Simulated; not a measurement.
# C18NO (slab): what the fields show

Input file:

```
crystal:
  lattice:
    - [7.398, 0.0, 0.0]
    - [-3.699, 6.406856, 0.0]
    - [0.0, 0.0, 12.0]
  atoms:
    - { symbol: C, position: [0.0, 0.0, 0.0833333] }
    - { symbol: C, position: [0.2222222, 0.1111111, 0.0833333] }
    - { symbol: C, position: [0.0, 0.3333333, 0.0833333] }
    - { symbol: C, position: [0.2222222, 0.4444444, 0.0833333] }
    - { symbol: C, position: [0.0, 0.6666667, 0.0833333] }
    - { symbol: C, position: [0.2222222, 0.7777778, 0.0833333] }
    - { symbol: C, position: [0.3333333, 0.0, 0.0833333] }
    - { symbol: C, position: [0.5555556, 0.1111111, 0.0833333] }
    - { symbol: C, position: [0.3333333, 0.3333333, 0.0833333] }
    - { symbol: C, position: [0.5555556, 0.4444444, 0.0833333] }
    - { symbol: C, position: [0.3333333, 0.6666667, 0.0833333] }
    - { symbol: C, position: [0.5555556, 0.7777778, 0.0833333] }
    - { symbol: C, position: [0.6666667, 0.0, 0.0833333] }
    - { symbol: C, position: [0.8888889, 0.1111111, 0.0833333] }
    - { symbol: C, position: [0.6666667, 0.3333333, 0.0833333] }
    - { symbol: C, position: [0.8888889, 0.4444444, 0.0833333] }
    - { symbol: C, position: [0.6666667, 0.6666667, 0.0833333] }
    - { symbol: C, position: [0.8888889, 0.7777778, 0.0833333] }
    - { symbol: "N", position: [0.075528, 0.4840179, 0.18], spin: 1.0 }
    - { symbol: O, position: [0.075528, 0.4840179, 0.2783333] }
magnetization:
  spin_polarized: true
basis:
  ecutwfc: 420.0
kpoints:
  mp_grid: { grid: [2, 2, 1] }
hamiltonian:
  xc: lda
scf:
  occupations: { method: fermi_dirac, width: 0.02 }
  lower_state_search: "off"
relax:
  f_tol: 0.03
  max_steps: 60
  adjacent_minimum: "off"
output:
  write_density: true
  write_potential: true
  elf: true
  volumetric_format: npy
```

Command:

```sh
dft run input.yaml --threads 2 --pin off --max-ram 5120MiB --backend cpu --events-out ev --progress --plain --runs-dir out
```

The fields are those of the relaxed geometry.

The program warned that a starting moment wasn't kept; spin-polarised.

The calculation used DFT LDA, scalar-relativistic, plane waves, PAW.

Core electrons are frozen (PAW), and the valence fields are smoothed inside the atomic spheres.

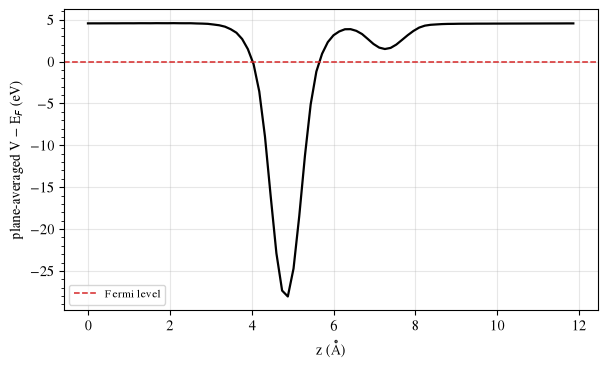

Figure 1. Plane average of the electrostatic potential energy of an electron across the slab.

> How far below the vacuum level is the Fermi level?

The potential is flat in the vacuum, 4.6 eV above the Fermi level; this is the work function, the same on both faces.

> How thick is the slab, and how wide the vacuum?

The outermost nuclei are 2.6 Å apart, in 2 atomic planes; the rest of the cell's height, 9.4 Å, is vacuum.

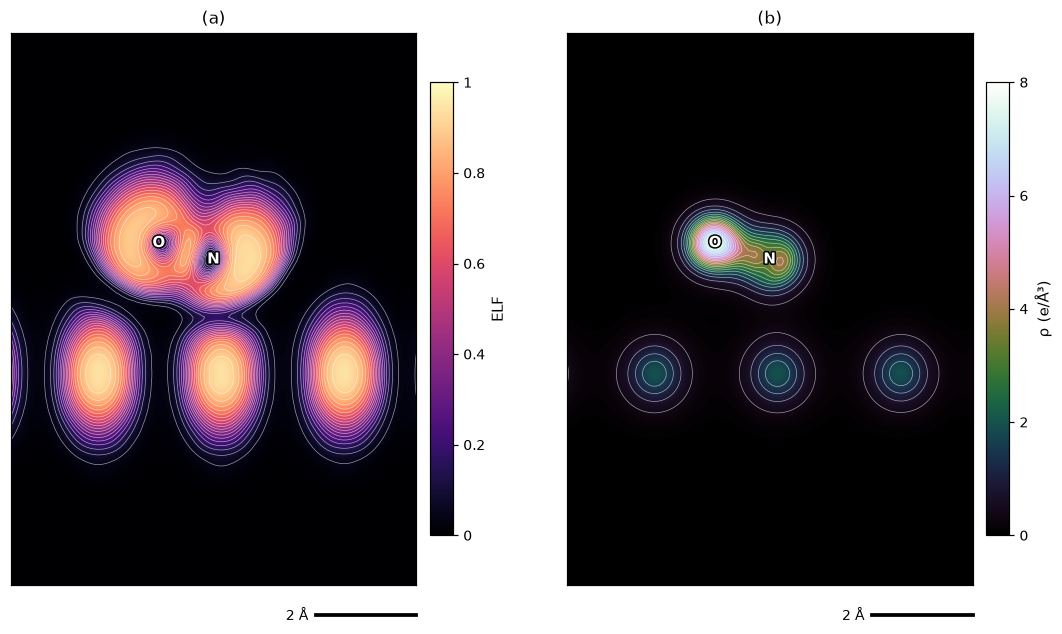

Figure 2. (a) electron localisation function; (b) valence charge density (pseudo) on the (100) plane of the calculation cell, a cut from vacuum to vacuum.

> What does the map show?

The plane passes through N and O nuclei. Atoms just off the plane (C, 0.7 Å away) can leave unmarked features too. N–O (1.14 Å): ρ is about 4.3 e/Å³ halfway; the ELF peaks at about 0.85 between the atoms. The density dies away to nearly zero in the vacuum. The ELF also peaks beside N and O, away from the bonds: lone-pair regions.

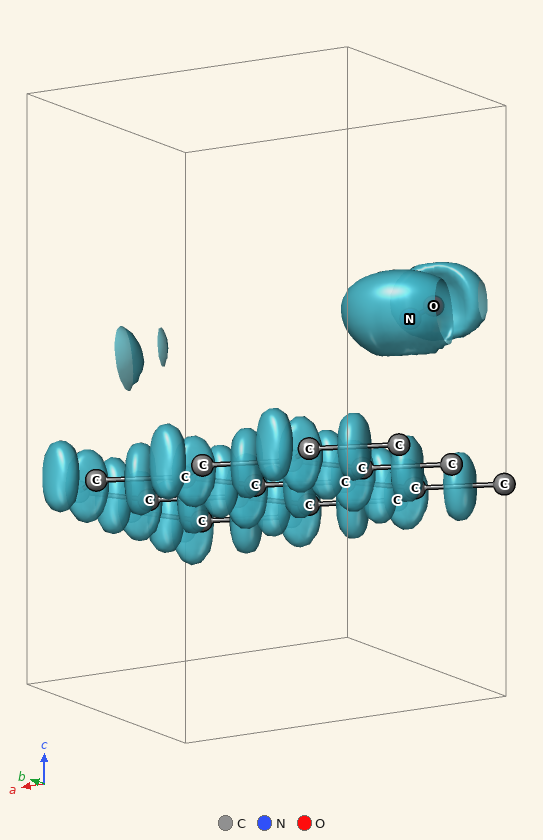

Figure 3. Isosurface of the electron localisation function at 0.85 (cyan), seen at an oblique angle. Only the valence region is drawn (cores and ρ < 0.01 e/Å³ removed). Sticks mark near contacts.

> What do the ELF domains correspond to?

At this value the surface marks out 27 regions between bonded C–C atoms, one lobe on N, pointing away from the bonds (lone pairs) and one lobe on O, pointing away from the bonds (lone pairs, which may merge into one lobe), counted in one cell of 20 atoms. Counts are for one cell; the picture repeats the cell along the surface. Along the contacts the grid gives the following. C–C (1.41 Å): the ELF peaks at about 0.95 between the atoms.

> Does the calculation make it a metal, or give it a gap?

It is metallic or semimetallic at this level of theory: no gap opens.

Timing: the LDA relaxation behind this (20 atoms in its input) took 5.4 min on 2 threads of Arm Neoverse V1, with a peak memory of 0.91 GiB. The host was shared with other jobs. The program was a development build.
